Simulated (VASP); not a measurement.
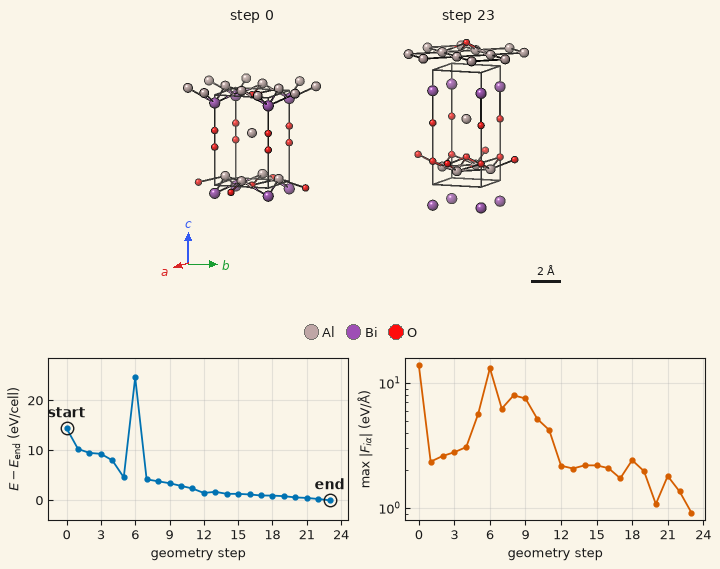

First and last geometry of a relaxation of a crystal of Al$_{3}$BiO$_{3}$ (a generated structure, set up in P4mm), with the history of the run. The picture is a ball-and-stick view of the cell of the calculation, seen slightly off an axis.

The run lets cell and atoms move.

Method: VASP 6.6.1, Kohn-Sham DFT of a periodic cell, PBE, VASP PAW PBE potentials, recommended.

The input:
```
PREC = Normal
ENCUT = 520
EDIFF = 1E-4
ISMEAR = 0
SIGMA = 0.15
LREAL = False
LASPH = True
NELM = 60
ALGO = Fast
ISIF = 3
LWAVE = False
LCHARG = False
GGA = PE
IBRION = 2
NSW = 24
EDIFFG = -0.08
```

Run as
```bash
cat potpaw_PBE.64/Al/POTCAR potpaw_PBE.64/Bi_d/POTCAR potpaw_PBE.64/O/POTCAR > POTCAR
mpirun -np 1 vasp_std > vasp.out
```

**Read the history and describe the run.**

The relaxation stopped without meeting its thresholds, so the last structure isn't shown to be converged. The atom that moves furthest relative to the cell is an O atom (2.02 Å along +c). By element the largest moves are O 2.02 Å, Bi 0.75 Å, Al 0.54 Å. The drawn cell changes as follows: a = b 4.098 → 3.698 Å (−9.8 %), c 6.496 → 8.235 Å (+26.8 %); the volume changes by +3.2 %. Some distances before and after: O–O 1.193 → 2.751 Å, Al–O 3.110 → 1.953 Å, Al–Bi 2.273 → 3.142 Å, Bi–O 1.979 → 2.316 Å. New bonds form, among them: Al–O (3.11 → 1.95 Å). Bonds break, among them: O–O (1.19 → 2.75 Å). Bond angles that change, for instance: O–Al–O 149.9° → 133.9°, Al–O–Al 149.9° → 133.9°, Al–O–Al 86.1° → 81.2°. The space group stays P4mm (No. 99). The energy falls by 14.409 eV per cell of the calculation in 23 geometry steps. The largest force component goes from 14 to 0.92 eV/Å. The pressure goes from 41.37 to −4.77 GPa. At step 6 the optimiser overshot: the energy rose above the start, and later steps came back. It ran on 1 thread of Intel(R) Xeon(R) Platinum 8559C (Emerald Rapids) (shared host).

| step | E − E(0), meV/atom | largest force component, eV/Å | pressure, GPa | volume, Å³/atom |
| --- | --- | --- | --- | --- |
| 0 | 0.00 | 13.8858 | 41.37 | 15.583 |
| 1 | -589.73 | 2.3465 | -10.82 | 26.467 |
| 2 | -702.63 | 2.6004 | 0.24 | 20.533 |
| 3 | -728.76 | 2.7922 | -4.75 | 22.157 |
| 4 | -915.37 | 3.0664 | -4.43 | 20.819 |
| 5 | -1401.66 | 5.6147 | 2.14 | 16.975 |
| 6 | 1457.38 | 13.1210 | 183.11 | 10.193 |
| 7 | -1459.10 | 6.2304 | 5.34 | 16.264 |
| 8 | -1514.34 | 7.9589 | 14.19 | 15.016 |
| 9 | -1569.34 | 7.5100 | 14.61 | 14.900 |
| 10 | -1645.50 | 5.1507 | 18.06 | 14.539 |
| 11 | -1720.23 | 4.2002 | 12.97 | 14.963 |
| 12 | -1848.40 | 2.1772 | 2.04 | 16.282 |
| 13 | -1815.36 | 2.0676 | -8.97 | 19.135 |
| 14 | -1873.20 | 2.1909 | -4.07 | 17.461 |
| 15 | -1873.78 | 2.1904 | -3.32 | 17.287 |
| 16 | -1890.68 | 2.0813 | -2.61 | 17.181 |
| 17 | -1920.74 | 1.7263 | -0.10 | 16.859 |
| 18 | -1923.09 | 2.4110 | 0.87 | 16.732 |
| 19 | -1939.51 | 1.9687 | 0.93 | 16.685 |
| 20 | -1975.38 | 1.0743 | 0.73 | 16.542 |
| 21 | -1990.23 | 1.7993 | 0.44 | 16.255 |
| 22 | -2020.40 | 1.3555 | -0.58 | 16.218 |
| 23 | -2058.47 | 0.9176 | -4.77 | 16.085 |

The PBE cell relaxation behind this (7 atoms in its input) lasted 4 min of wall time on one MPI rank of Intel Xeon Platinum 8559C (Emerald Rapids). The machine was shared with other jobs, which can slow a run.
